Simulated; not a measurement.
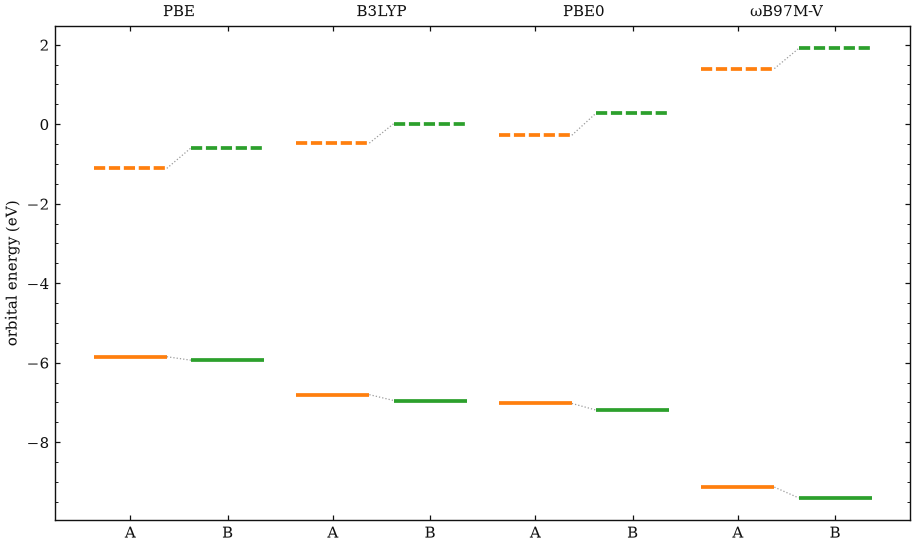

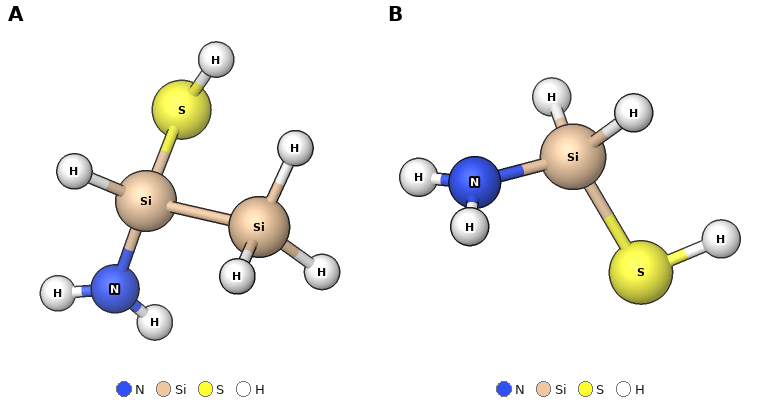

One change: A, Si₂NH₇S (SMILES N[Si@@H]([SiH3])S), becomes B, SiNH₅S (SMILES N[SiH2]S). SiH₃ on Si is replaced by H. HOMO (solid) and LUMO (dashed) computed in def2-TZVPP at PBE0-D4/def2-TZVP geometries, both minima by their frequencies, gas phase. Empty levels above zero depend strongly on the basis.

What does the change do to HOMO and LUMO?

PBE: the HOMO falls by 0.09 eV, the LUMO rises by 0.52 eV, and the separation goes from 4.74 to 5.34 eV. B3LYP: the HOMO falls by 0.15 eV, the LUMO rises by 0.49 eV, and the separation goes from 6.33 to 6.96 eV. PBE0: the HOMO falls by 0.17 eV, the LUMO rises by 0.56 eV, and the separation goes from 6.75 to 7.47 eV. ωB97M-V: the HOMO falls by 0.27 eV, the LUMO rises by 0.51 eV, and the separation goes from 10.53 to 11.31 eV.

Do the functionals agree on the effect?

They agree on the direction for both levels; the HOMO shift lies between −0.27 and −0.09 eV and the LUMO shift between 0.49 and 0.56 eV, while the separations themselves differ by up to 6.0 eV between functionals.
